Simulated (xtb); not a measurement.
## Run report: SiHBr₃, geometry relaxation (part 1 of 2)

SiHBr₃, SMILES [H][Si](Br)(Br)Br, computed with GFN2-xTB (xtb 6.7.1).

The geometry comes from this level: GFN2-xTB.

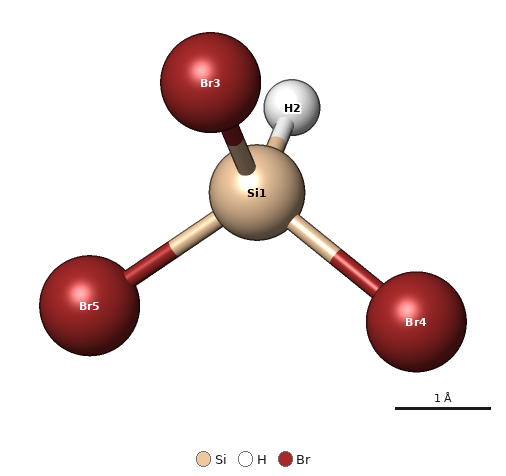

Figure 1. The structure as given in the input (ball-and-stick view, seen at a tilt; atoms are numbered from 1 in the order of the input). Bond lengths as drawn: Br–Si 2.21 Å and H–Si 1.44 Å.

Input (struc.xyz)
```
5
SiHBr3
Si    -0.00045    -0.00196     0.16321
H      0.00698    -0.01351     1.60371
Br     2.06952     0.00948    -0.59779
Br    -1.04239     1.79993    -0.56761
Br    -1.03365    -1.79393    -0.60153
```

Launched with:
```bash
xtb struc.xyz -o vtight > out.txt 2> xtb.err
```

Log
```
* xtb version 6.7.1
   ID    Z sym.   atoms
    1   14 Si     1
    2    1 H      2
    3   35 Br     3-5

           -------------------------------------------------
          |                Calculation Setup                |
           -------------------------------------------------

          program call               : xtb struc.xyz -o vtight
          coordinate file            : struc.xyz
          omp threads                :                     1

           -------------------------------------------------
          |                 G F N 2 - x T B                 |
           -------------------------------------------------

      * Hamiltonian:
        H0-scaling (s, p, d)           1.850000    2.230000    2.230000
        zeta-weighting                 0.500000
      * Dispersion:
        s8                             2.700000
        a1                             0.520000
        a2                             5.000000
        s9                             5.000000
      * Repulsion:
        kExp                           1.500000    1.000000
        rExp                           1.000000
      * Coulomb:
        alpha                          2.000000
        third order                    shell-resolved
        anisotropic                    true
        a3                             3.000000
        a5                             4.000000
        cn-shift                       1.200000
        cn-exp                         4.000000
        max-rad                        5.000000

          ...................................................
          :                      SETUP                      :
          :.................................................:
          :  # basis functions                  41          :
          :  # atomic orbitals                  37          :
          :  # shells                           13          :
          :  # electrons                        26          :
          :  max. iterations                   250          :
          :  Hamiltonian                  GFN2-xTB          :
          :  restarted?                      false          :
          :  GBSA solvation                  false          :
          :  PC potential                    false          :
          :  electronic temp.          300.0000000     K    :
          :  accuracy                    1.0000000          :
          :  -> integral cutoff          0.2500000E+02      :
          :  -> integral neglect         0.1000000E-07      :
          :  -> SCF convergence          0.1000000E-05 Eh   :
          :  -> wf. convergence          0.1000000E-03 e    :
          :  Broyden damping             0.4000000          :
          :  net charge                          0          :
          :  unpaired electrons                  0          :
          ...................................................

 iter      E             dE          RMSdq      gap      omega  full diag
   1    -14.4288800 -0.144289E+02  0.112E+01    7.39       0.0  T
   2    -14.4813905 -0.525105E-01  0.700E+00    4.56       1.0  T
   3    -14.6068207 -0.125430E+00  0.479E+00    6.47       1.0  T
   4    -14.6376938 -0.308732E-01  0.232E+00    5.37       1.0  T
   5    -14.6503826 -0.126888E-01  0.121E+00    5.66       1.0  T
   6    -14.6456281  0.475459E-02  0.120E+00    6.04       1.0  T
   7    -14.6511141 -0.548600E-02  0.541E-01    5.86       1.0  T
   8    -14.6516512 -0.537171E-03  0.112E-01    5.81       1.0  T
   9    -14.6516577 -0.647469E-05  0.607E-02    5.79       1.0  T
  10    -14.6516615 -0.384172E-05  0.134E-02    5.80       3.3  T
  11    -14.6516604  0.112732E-05  0.191E-02    5.80       2.3  T
  12    -14.6516616 -0.120287E-05  0.453E-03    5.80       9.9  T
  13    -14.6516616  0.571792E-07  0.537E-03    5.80       8.3  T
  14    -14.6516616 -0.814912E-07  0.416E-04    5.80     107.5  T
  15    -14.6516616  0.135379E-08  0.619E-04    5.80      72.3  T

   *** convergence criteria satisfied after 15 iterations ***

         #    Occupation            Energy/Eh            Energy/eV
      -------------------------------------------------------------
         1        2.0000           -0.9030785             -24.5740
       ...           ...                  ...                  ...
         7        2.0000           -0.5012756             -13.6404
         8        2.0000           -0.4634998             -12.6125
         9        2.0000           -0.4634613             -12.6114
        10        2.0000           -0.4593833             -12.5005
        11        2.0000           -0.4568169             -12.4306
        12        2.0000           -0.4567524             -12.4289
        13        2.0000           -0.4532323             -12.3331 (HOMO)
        14                         -0.2401409              -6.5346 (LUMO)
        15                         -0.2399016              -6.5281
        16                         -0.2282506              -6.2110
        17                         -0.1719821              -4.6799
        18                         -0.0860750              -2.3422
       ...                                ...                  ...
        37                          1.1515195              31.3344
      -------------------------------------------------------------
                  HL-Gap            0.2130914 Eh            5.7985 eV
             Fermi-level           -0.3466866 Eh           -9.4338 eV

 SCC (total)                   0 d,  0 h,  0 min,  0.044 sec
 SCC setup                      ...        0 min,  0.000 sec (  0.338%)
 Dispersion                     ...        0 min,  0.000 sec (  0.072%)
 classical contributions        ...        0 min,  0.000 sec (  0.037%)
 integral evaluation            ...        0 min,  0.006 sec ( 13.532%)
 iterations                     ...        0 min,  0.024 sec ( 54.845%)
 molecular gradient             ...        0 min,  0.014 sec ( 30.715%)
 printout                       ...        0 min,  0.000 sec (  0.406%)

         :::::::::::::::::::::::::::::::::::::::::::::::::::::
         ::                     SUMMARY                     ::
         :::::::::::::::::::::::::::::::::::::::::::::::::::::
         :: total energy             -14.615868078014 Eh    ::
         :: gradient norm              0.000869530581 Eh/a0 ::
         :: HOMO-LUMO gap              5.798512367714 eV    ::
         ::.................................................::
         :: SCC energy               -14.651659997881 Eh    ::
         :: -> isotropic ES            0.028988637459 Eh    ::
         :: -> anisotropic ES          0.006533363227 Eh    ::
         :: -> anisotropic XC         -0.015703473764 Eh    ::
         :: -> dispersion             -0.005686647382 Eh    ::
         :: repulsion energy           0.035791919866 Eh    ::
         :: add. restraining           0.000000000000 Eh    ::
         :: total charge               0.000000000000 e     ::
         :::::::::::::::::::::::::::::::::::::::::::::::::::::

      -----------------------------------------------------------
     |                   =====================                   |
     |                        A N C O P T                        |
     |                   =====================                   |
     |               Approximate Normal Coordinate               |
     |                Rational Function Optimizer                |
      -----------------------------------------------------------
      -----------------------------------------------------------
     |                   =====================                   |
     |                        A N C O P T                        |
     |                   =====================                   |
     |               Approximate Normal Coordinate               |
     |                Rational Function Optimizer                |
      -----------------------------------------------------------

          ...................................................
          :                      SETUP                      :
          :.................................................:
          :   optimization level         verytight          :
          :   max. optcycles                   200          :
          :   ANC micro-cycles                  20          :
          :   degrees of freedom                 9          :
          :.................................................:
          :   RF solver                   davidson          :
          :   write xtbopt.log                true          :
          :   linear?                        false          :
          :   energy convergence         0.1000000E-06 Eh   :
          :   grad. convergence          0.2000000E-03 Eh/α :
          :   maxmium RF displ.          1.0000000          :
          :   Hlow (freq-cutoff)         0.1000000E-01      :
          :   Hmax (freq-cutoff)         5.0000000          :
          :   S6 in model hess.         20.0000000          :
          ...................................................

generating ANC from exact Hessian ...
Using Lindh-Hessian (1995)
 Shifting diagonal of input Hessian by    9.8475316674231424E-003
 Lowest  eigenvalues of input Hessian
    0.000000    0.000000    0.000000    0.000000    0.000000    0.000000
    0.010000    0.010043    0.012434    0.017093    0.017117    0.100231
    0.196904    0.197260    0.565642
 Highest eigenvalues
    0.017093    0.017117    0.100231    0.196904    0.197260    0.565642

........................................................................
.............................. CYCLE    1 ..............................
........................................................................

 iter      E             dE          RMSdq      gap      omega  full diag
   1    -14.6516616 -0.146517E+02  0.750E-04    5.80       0.0  T
   2    -14.6516616  0.277833E-09  0.846E-04    5.80      52.9  T
   3    -14.6516616 -0.249490E-08  0.169E-04    5.80     264.8  T
     SCC iter.                  ...        0 min,  0.006 sec
     gradient                   ...        0 min,  0.009 sec
 * total energy  :   -14.6158681 Eh     change       -0.1745304E-08 Eh
   gradient norm :     0.0008657 Eh/α   predicted     0.0000000E+00 (-100.00%)
   displ. norm   :     0.0249599 α      lambda       -0.8579809E-05
   maximum displ.:     0.0187817 α      in ANC's #2, #6, #5, ...

........................................................................
.............................. CYCLE    2 ..............................
........................................................................

 iter      E             dE          RMSdq      gap      omega  full diag
   1    -14.6509648 -0.146510E+02  0.106E-01    5.76       0.0  T
   2    -14.6509655 -0.665200E-06  0.653E-02    5.76       1.0  T
   3    -14.6509646  0.941762E-06  0.272E-02    5.77       1.6  T
   4    -14.6509656 -0.103558E-05  0.159E-02    5.76       2.8  T
   5    -14.6509660 -0.410660E-06  0.940E-03    5.76       4.8  T
   6    -14.6509660 -0.314194E-07  0.798E-03    5.76       5.6  T
   7    -14.6509661 -0.941266E-07  0.420E-03    5.76      10.6  T
   8    -14.6509661 -0.146391E-07  0.292E-03    5.76      15.3  T
   9    -14.6509662 -0.772731E-08  0.207E-03    5.76      21.6  T
  10    -14.6509662 -0.548685E-08  0.532E-04    5.76      84.0  T
  11    -14.6509662 -0.390161E-09  0.717E-05    5.76     623.4  T
     SCC iter.                  ...        0 min,  0.015 sec
     gradient                   ...        0 min,  0.007 sec
 * total energy  :   -14.6158616 Eh     change        0.6464141E-05 Eh
   gradient norm :     0.0015140 Eh/α   predicted    -0.4292244E-05 (-166.40%)
   displ. norm   :     0.0202045 α      lambda       -0.1174096E-04
   maximum displ.:     0.0161462 α      in ANC's #2, #4, #5, ...

........................................................................
.............................. CYCLE    3 ..............................
........................................................................

 iter      E             dE          RMSdq      gap      omega  full diag
   1    -14.6513481 -0.146513E+02  0.912E-02    5.78       0.0  T
   2    -14.6513485 -0.392540E-06  0.539E-02    5.78       1.0  T
   3    -14.6513483  0.189047E-06  0.181E-02    5.78       2.5  T
   4    -14.6513485 -0.164008E-06  0.119E-02    5.79       3.8  T
   5    -14.6513488 -0.282308E-06  0.712E-03    5.79       6.3  T
   6    -14.6513488 -0.372912E-07  0.590E-03    5.79       7.6  T
   7    -14.6513489 -0.534212E-07  0.355E-03    5.79      12.6  T
   8    -14.6513489 -0.104183E-07  0.213E-03    5.79      21.0  T
   9    -14.6513489 -0.392276E-08  0.131E-03    5.79      34.2  T
  10    -14.6513489 -0.182851E-08  0.431E-04    5.79     103.8  T
  11    -14.6513489 -0.255813E-09  0.472E-05    5.79     947.9  T
     SCC iter.                  ...        0 min,  0.014 sec
     gradient                   ...        0 min,  0.011 sec
 * total energy  :   -14.6158699 Eh     change       -0.8307475E-05 Eh
   gradient norm :     0.0002763 Eh/α   predicted    -0.5870308E-05 ( -29.34%)
   displ. norm   :     0.0110561 α      lambda       -0.1469498E-05
   maximum displ.:     0.0073367 α      in ANC's #2, #4, #6, ...

........................................................................
.............................. CYCLE    4 ..............................
........................................................................

 iter      E             dE          RMSdq      gap      omega  full diag
   1    -14.6516134 -0.146516E+02  0.527E-02    5.79       0.0  T
   2    -14.6516136 -0.177037E-06  0.301E-02    5.79       1.5  T
   3    -14.6516135  0.727960E-07  0.115E-02    5.79       3.9  T
   4    -14.6516135 -0.245279E-07  0.771E-03    5.80       5.8  T
   5    -14.6516137 -0.134245E-06  0.395E-03    5.80      11.3  T
   6    -14.6516137 -0.720323E-08  0.320E-03    5.80      14.0  T
   7    -14.6516137 -0.151695E-07  0.178E-03    5.80      25.2  T
   8    -14.6516137 -0.286552E-08  0.110E-03    5.80      40.6  T
   9    -14.6516137 -0.952815E-09  0.811E-04    5.80      55.1  T
  10    -14.6516137 -0.769292E-09  0.271E-04    5.80     164.8  T
     SCC iter.                  ...        0 min,  0.011 sec
     gradient                   ...        0 min,  0.008 sec
 * total energy  :   -14.6158686 Eh     change        0.1301096E-05 Eh
   gradient norm :     0.0007062 Eh/α   predicted    -0.7361836E-06 (-156.58%)
   displ. norm   :     0.0070233 α      lambda       -0.2230329E-05
   maximum displ.:     0.0047257 α      in ANC's #2, #4, #6, ...

........................................................................
.............................. CYCLE    5 ..............................
........................................................................
```

Timing: the xtb run behind this (5 atoms in its input) took 0.38 s of wall time on one thread of Intel Xeon at 2.5 GHz (Skylake/Cascade Lake). The host was shared with other jobs.
